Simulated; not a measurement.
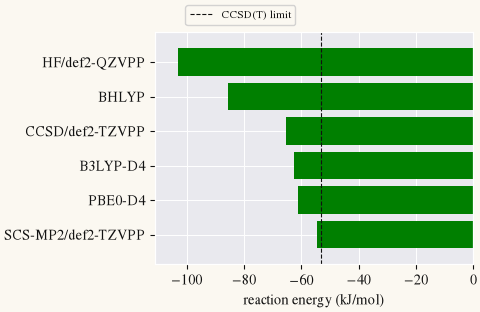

Electronic reaction energy of C₂H₂Cl₄ (ClC(Cl)C(Cl)Cl) + H₂ ([H][H]) → CH₂Cl₂ (ClCCl) + CH₂Cl₂ (ClCCl) (SMILES in brackets) at several levels (functionals in def2-TZVPP unless a basis is named), isolated molecules at PBE0-D4 triple-zeta geometries, minima by their frequencies, no zero-point or thermal terms. The line is frozen-core CCSD(T) at the basis limit (MP2 extrapolated from triple and quadruple zeta, plus CCSD(T) less MP2 in a smaller set). No dispersion term is added to BHLYP. The distance of CCSD/def2-TZVPP and SCS-MP2/def2-TZVPP to the limit includes basis error.

### What range do the values span, the line included?

From −102.8 kJ/mol (HF/def2-QZVPP) to −53.0 kJ/mol (CCSD(T) limit).

### Give the values.

| level | kJ/mol | less CCSD(T) limit |
| --- | --- | --- |
| HF/def2-QZVPP | −102.8 | −49.8 |
| BHLYP | −85.4 | −32.3 |
| CCSD/def2-TZVPP | −65.4 | −12.4 |
| B3LYP-D4 | −62.5 | −9.4 |
| PBE0-D4 | −61.1 | −8.0 |
| SCS-MP2/def2-TZVPP | −54.4 | −1.3 |
| CCSD(T) limit | −53.0 | 0.0 |

Caveats: one conformer of each flexible molecule.
